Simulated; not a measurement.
C₃B (charge +1)

The calculation's input:

```
crystal:
  periodic: [false, false, false]
  atoms:
    - {symbol: B, position_ang: [-0.118579, -0.988849, -1.766164]}
    - {symbol: C, position_ang: [0.126593, 0.245792, 0.552483]}
    - {symbol: C, position_ang: [-0.444461, -0.021445, -0.552199]}
    - {symbol: C, position_ang: [0.436447, 0.764501, 1.765879]}
basis:
  gaussian: {orbitals: def2-TZVP, initial_orbitals: start.molden}
total_charge: 1
hamiltonian: {xc: pbe0, dispersion: d4}
scf: {omitted_lower_state_checks: [starts]}
output: {orbitals: {seedname: orbitals}}
```

Launched as:

```sh
dft run in.yaml --threads 4 --pin off --events-out ev --progress --plain --max-ram 3916MiB
```

Geometry: PBE-D4/def2-TZVP.

Method: RKS PBE0-D4/def2-TZVP.

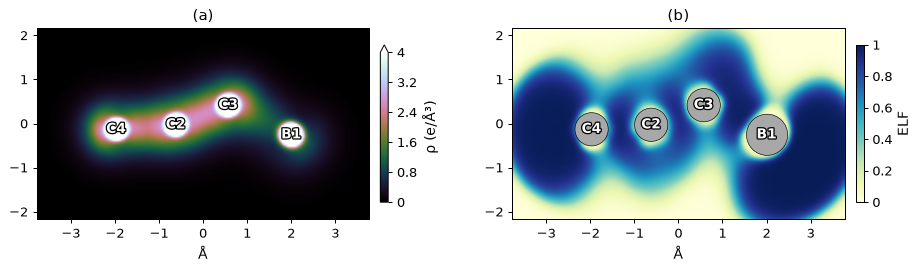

Figure 1. (a) electron density; (b) electron localisation function on the molecular plane. Grey discs cover the atomic cores in the ELF map.

> What do the fields say about this system?

- The section cuts through B and C sites.
- C–C (1.27 Å): the density is about 2.6 e/Å³ at the midpoint; the ELF peaks at about 0.90 between the atoms; a multiple bond.
- C–B (1.59 Å): ρ at the midpoint is about 1.3 e/Å³; the ELF peaks at about 0.95 between the atoms: a covalent bond.
- C–C (1.36 Å): the density is about 2.4 e/Å³ at the midpoint; the ELF peaks at about 0.95 between the atoms, as expected for a covalent bond.
- The ELF also peaks beside B1 and C4, away from the bonds: lone-pair regions.

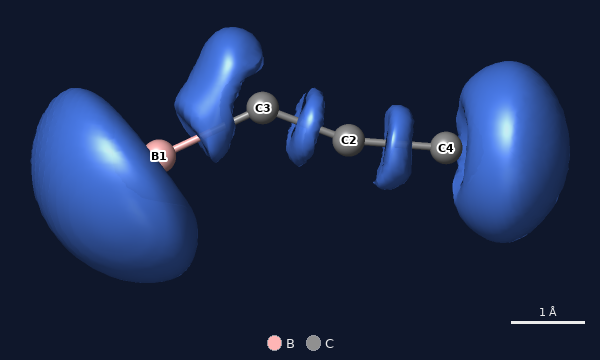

Figure 2. Isosurface of the electron localisation function at 0.85 (blue), seen across its widest extent. Core shells and regions of very low density are left out.

> Describe the localisation domains.

The ELF exceeds this value in one region between bonded B–C atoms (shared pairs), two regions between bonded C–C atoms (shared pairs), one lobe on B, pointing away from the bonds (lone pairs) and one lobe on C, pointing away from the bonds (lone pairs).

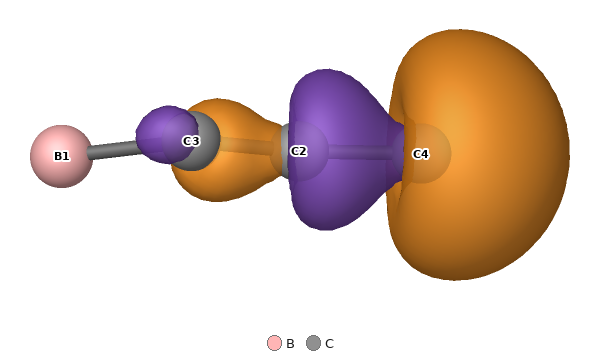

Figure 3. The HOMO−1 at ±0.1 Å⁻³ᐟ² (orange and purple are the two phases), seen from one side.

> What is the character of this orbital?

By Hirshfeld shares it lies mainly on C4 (about 85 %) and C2 (about 15 %); it is symmetric in the molecular plane (an in-plane orbital: σ, lone-pair or in-plane π type). Its energy is −16.28 eV.

Timing: the PBE0-D4/def2-TZVP single point behind this (4 atoms in its input) took 0.65 s of wall time on 4 threads of Arm Neoverse V1. The host was shared with other jobs. The program was a development build.
